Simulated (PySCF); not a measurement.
**C$_{5}$H$_{4}$F$_{2}$: a changed input and its effect**

System: C$_{5}$H$_{4}$F$_{2}$, SMILES C=C1C=C1C(F)F.
Method of run A: TDDFT PBE0/def2-SVPD, vertical, gas phase, core orbitals frozen in the response (PySCF 2.14.0).

The geometry comes from this level: PBE0-D3(BJ)/def2-SVP. Text and figures count atoms from 1; the logs count them from 0 in places.

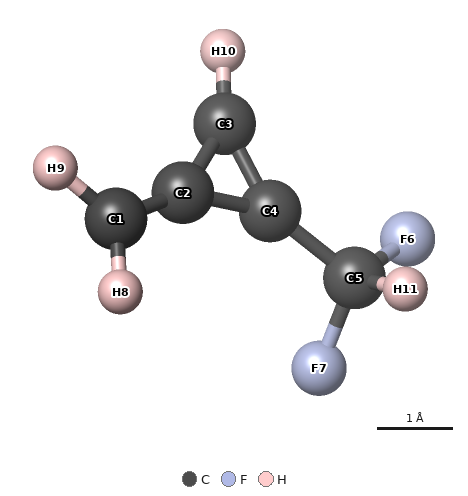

Fig. 1: The input geometry (ball-and-stick view, seen at a tilt; atoms are numbered from 1 in the order of the input). Bond lengths as drawn: C–C 1.32 to 1.48 Å, C–F 1.35 Å and C–H 1.09 to 1.11 Å.

Input, run A:
```
{"job": {"kind": "uv", "xc": "PBE0", "basis": "def2-SVPD", "ip": true}, "charge": 0, "multiplicity": 1}
C     -2.177718     0.068509     0.077730
C     -0.902628     0.408993    -0.086533
C      0.140725     1.344000    -0.422938
C      0.509821     0.128145    -0.064654
C      1.605277    -0.825110     0.224573
F      2.796769    -0.294074    -0.109288
F      1.428501    -1.957816    -0.484841
H     -2.449870    -0.937800     0.399823
H     -2.974950     0.788353    -0.114561
H      0.443163     2.342043    -0.733112
H      1.623881    -1.088358     1.298577
```

The first line tells a small driver script what to run in PySCF; the rest is the geometry in Å.

Command:
```bash
OMP_NUM_THREADS=1 python <driver script> task.json out
```

Hardware: 1 CPU thread, shared host.

Output (run A):
```
coarse grid: 10088 points
cycle   1  E = -391.6547467997  dE =  1.209e+00  |g| = 6.939e-01  |ddm| = 5.400e+00
cycle   2  E = -391.5452086802  dE =  1.095e-01  |g| = 1.035e+00  |ddm| = 2.120e+00
cycle   3  E = -391.7512134935  dE = -2.060e-01  |g| = 1.094e-01  |ddm| = 1.298e+00
cycle   4  E = -391.7535057208  dE = -2.292e-03  |g| = 5.454e-02  |ddm| = 2.545e-01
cycle   5  E = -391.7541977533  dE = -6.920e-04  |g| = 1.484e-02  |ddm| = 9.988e-02
cycle   6  E = -391.7542470871  dE = -4.933e-05  |g| = 3.033e-03  |ddm| = 2.824e-02
cycle   7  E = -391.7542490629  dE = -1.976e-06  |g| = 1.407e-03  |ddm| = 5.966e-03
final grid: 100736 points
cycle   8  E = -391.8098335120  dE = -2.259e-05  |g| = 6.675e-03  |ddm| = 8.110e-02
cycle   9  E = -391.8098266625  dE =  6.849e-06  |g| = 8.981e-03  |ddm| = 2.336e-02
cycle  10  E = -391.8098438540  dE = -1.719e-05  |g| = 1.099e-03  |ddm| = 1.157e-02
cycle  11  E = -391.8098441322  dE = -2.782e-07  |g| = 2.110e-04  |ddm| = 1.551e-03
cycle  12  E = -391.8098441417  dE = -9.537e-09  |g| = 1.012e-04  |ddm| = 4.160e-04
cycle  13  E = -391.8098441442  dE = -2.466e-09  |g| = 1.022e-05  |ddm| = 1.595e-04
cycle  14  E = -391.8098441442  dE = -8.754e-12  |g| = 8.031e-06  |ddm| = 2.579e-05
converged SCF energy = -391.8098441442

Static polarisability (au): isotropic 61.009, principal 41.965 59.956 81.106

Singlet excitations
state   eV       nm        f      main configurations
  1   4.0698    304.6   0.02369   H->L 0.99
  2   5.9630    207.9   0.00958   H->L+1 0.85
  3   6.0736    204.1   0.00075   H-1->L 0.91
  4   6.4983    190.8   0.02318   H->L+3 0.52, H->L+2 0.42
  5   6.8529    180.9   0.06295   H->L+4 0.81, H->L+2 0.12
  6   6.9748    177.8   0.19480   H->L+5 0.38, H->L+3 0.28, H->L+2 0.19
  7   7.1579    173.2   0.24317   H->L+5 0.50, H->L+2 0.22, H->L+3 0.12
  8   7.4316    166.8   0.00199   H-2->L 0.81, H-3->L 0.10
  9   7.5696    163.8   0.00348   H->L+6 0.45, H->L+7 0.42
 10   7.7137    160.7   0.01091   H->L+7 0.54, H->L+6 0.37

Triplet excitations (Tamm-Dancoff, eV): 3.0782 4.5451 5.5999 5.8419
Vertical ionisation energy (delta-SCF) = 8.5160 eV
Vertical electron affinity (delta-SCF) = -0.6240 eV
```

For run B the input was changed thus:
```diff
-"basis": "def2-SVPD"
-"ip": true
+"basis": "6-31G*"
```

How does run B compare with run A?

The total energy of run B is 160.6 kcal/mol lower, which measures the change of settings and not a stability. The HOMO goes from −6.42 to −6.03 eV. The LUMO goes from −1.22 to −0.70 eV. The dipole moment goes from 1.77 to 1.63 D. The lowest excitation goes from 4.07 to 4.19 eV. The strongest computed line goes from 7.16 to 7.60 eV (the strongest in each run, whichever transition that is). Diffuse functions give room to the loosely bound empty orbitals, which lowers the LUMO. The number of SCF iterations is the same. The basis functions go from 178 to 106.

Output (run B):
```
coarse grid: 10088 points
cycle   1  E = -391.9780084104  dE =  1.275e+00  |g| = 7.715e-01  |ddm| = 3.370e+00
cycle   2  E = -391.8533268368  dE =  1.247e-01  |g| = 1.137e+00  |ddm| = 1.510e+00
cycle   3  E = -392.0924904285  dE = -2.392e-01  |g| = 1.188e-01  |ddm| = 9.779e-01
cycle   4  E = -392.0954544222  dE = -2.964e-03  |g| = 5.513e-02  |ddm| = 1.701e-01
cycle   5  E = -392.0961616438  dE = -7.072e-04  |g| = 1.485e-02  |ddm| = 5.576e-02
cycle   6  E = -392.0962146707  dE = -5.303e-05  |g| = 3.142e-03  |ddm| = 1.816e-02
cycle   7  E = -392.0962167755  dE = -2.105e-06  |g| = 1.396e-03  |ddm| = 4.400e-03
final grid: 100736 points
cycle   8  E = -392.0656954609  dE = -2.272e-05  |g| = 7.719e-03  |ddm| = 2.112e-02
cycle   9  E = -392.0656873370  dE =  8.124e-06  |g| = 1.029e-02  |ddm| = 1.749e-02
cycle  10  E = -392.0657089403  dE = -2.160e-05  |g| = 1.181e-03  |ddm| = 1.015e-02
cycle  11  E = -392.0657092709  dE = -3.306e-07  |g| = 2.697e-04  |ddm| = 1.220e-03
cycle  12  E = -392.0657092884  dE = -1.749e-08  |g| = 9.688e-05  |ddm| = 3.736e-04
cycle  13  E = -392.0657092905  dE = -2.087e-09  |g| = 1.973e-05  |ddm| = 1.048e-04
cycle  14  E = -392.0657092905  dE = -6.867e-11  |g| = 1.112e-05  |ddm| = 2.739e-05
converged SCF energy = -392.0657092905

Static polarisability (au): isotropic 49.369, principal 25.789 52.040 70.279

Singlet excitations
state   eV       nm        f      main configurations
  1   4.1902    295.9   0.02603   H->L 0.99
  2   6.1843    200.5   0.00114   H-1->L 0.98
  3   7.3396    168.9   0.02895   H->L+2 0.54, H->L+3 0.20, H-2->L 0.11
  4   7.4989    165.3   0.00489   H-2->L 0.69, H->L+2 0.11, H-3->L 0.10
  5   7.6023    163.1   0.40059   H->L+1 0.77, H->L+3 0.17
  6   7.7900    159.2   0.05498   H->L+3 0.56, H->L+2 0.33
  7   8.4854    146.1   0.02673   H-3->L 0.42, H-4->L 0.22, H-2->L 0.16
  8   8.5410    145.2   0.01746   H->L+4 0.69, H->L+5 0.10, H-1->L+1 0.09
  9   8.6651    143.1   0.00739   H-1->L+1 0.71, H->L+4 0.13, H-3->L 0.09
 10   8.9896    137.9   0.00477   H->L+5 0.86, H->L+4 0.10

Triplet excitations (Tamm-Dancoff, eV): 3.1223 4.6467 5.6994 6.9051
```

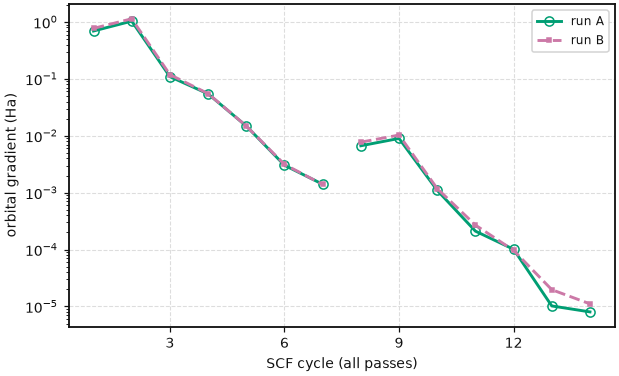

Fig. 2: Convergence of the two runs: orbital gradient against the SCF cycle. A break in a curve parts two SCF passes (coarse and final grid). Run A takes 14 cycles in all, and run B takes 14.

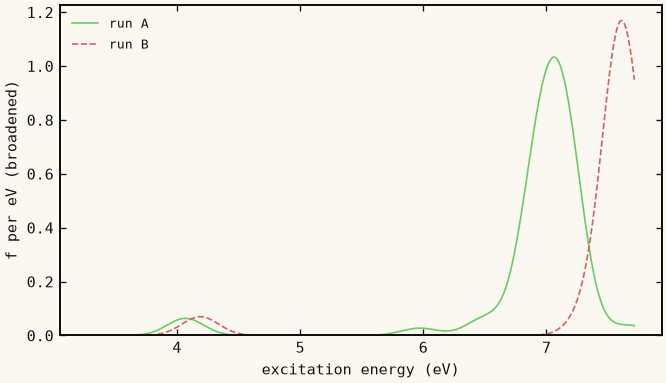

Fig. 3: Absorption of the two runs from their computed states, each broadened by a Gaussian of 0.35 eV full width; the range ends where the shorter list of states ends.

The two runs side by side:

```tsv
quantity	run A	run B
outcome	converged	converged
total energy (hartree)	−391.809844	−392.065709
HOMO (eV)	−6.42	−6.03
LUMO (eV)	−1.22	−0.70
dipole moment (D)	1.77	1.63
lowest excitation (eV)	4.07	4.19
SCF iterations	14	14
strongest computed line (eV)	7.16	7.60
basis functions	178	106
wall time (shared host)	95 s	19 s
```

Hardware for the timed runs behind this: one thread of Arm Neoverse N1. The machines were shared with other jobs.
